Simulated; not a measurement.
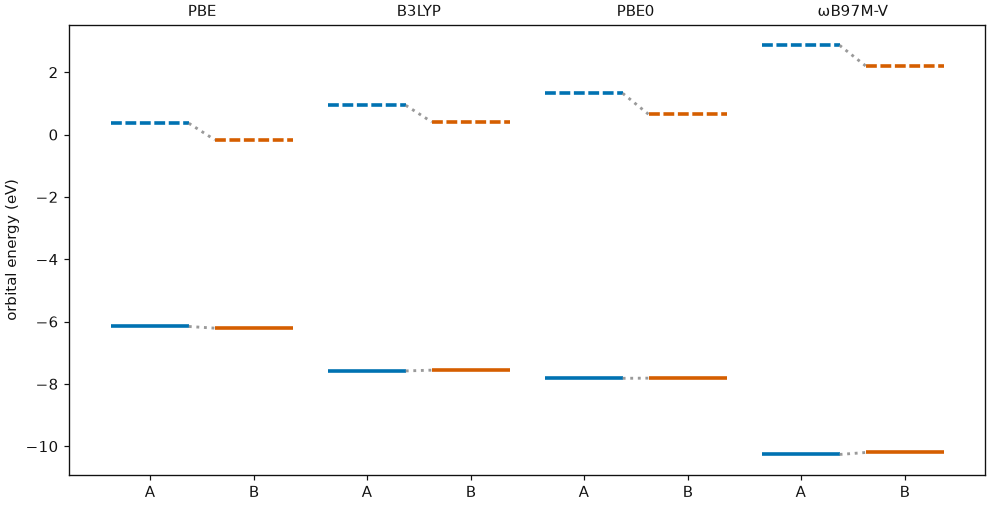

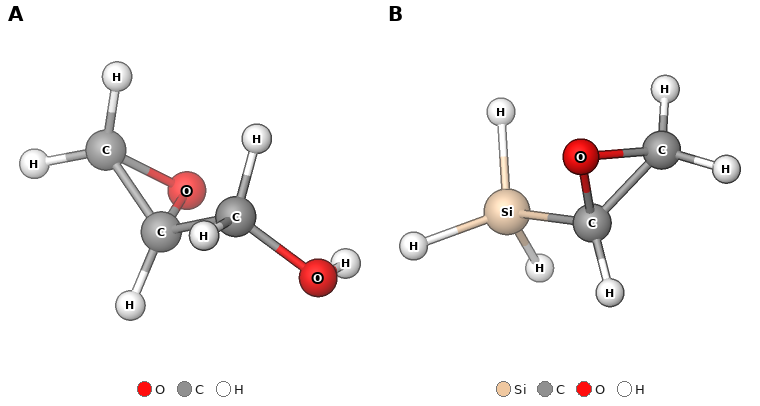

One change: A, C₃H₆O₂ (SMILES OC[C@H]1CO1), becomes B, C₂H₆OSi (SMILES [SiH3][C@H]1CO1). CH₃O (bound through C) on C is replaced by SiH₃. HOMO (solid) and LUMO (dashed) computed in def2-TZVPP at PBE0-D4/def2-TZVP geometries, both minima by their frequencies, gas phase. Empty levels above zero depend strongly on the basis.

> What does the change do to HOMO and LUMO?

PBE: the HOMO falls by 0.05 eV, the LUMO falls by 0.53 eV, and the separation goes from 6.52 to 6.04 eV. B3LYP: the HOMO rises by 0.02 eV, the LUMO falls by 0.53 eV, and the separation goes from 8.52 to 7.96 eV. PBE0: the HOMO hardly moves, the LUMO falls by 0.68 eV, and the separation goes from 9.15 to 8.46 eV. ωB97M-V: the HOMO rises by 0.06 eV, the LUMO falls by 0.66 eV, and the separation goes from 13.13 to 12.41 eV.

> Do the functionals agree on the effect?

They agree on the larger shifts, and differ in sign only where the shift is under 0.1 eV; the HOMO shift lies between −0.05 and 0.06 eV and the LUMO shift between −0.68 and −0.53 eV, while the separations themselves differ by up to 6.6 eV between functionals.

Known limits of this run: one conformer of each flexible molecule.
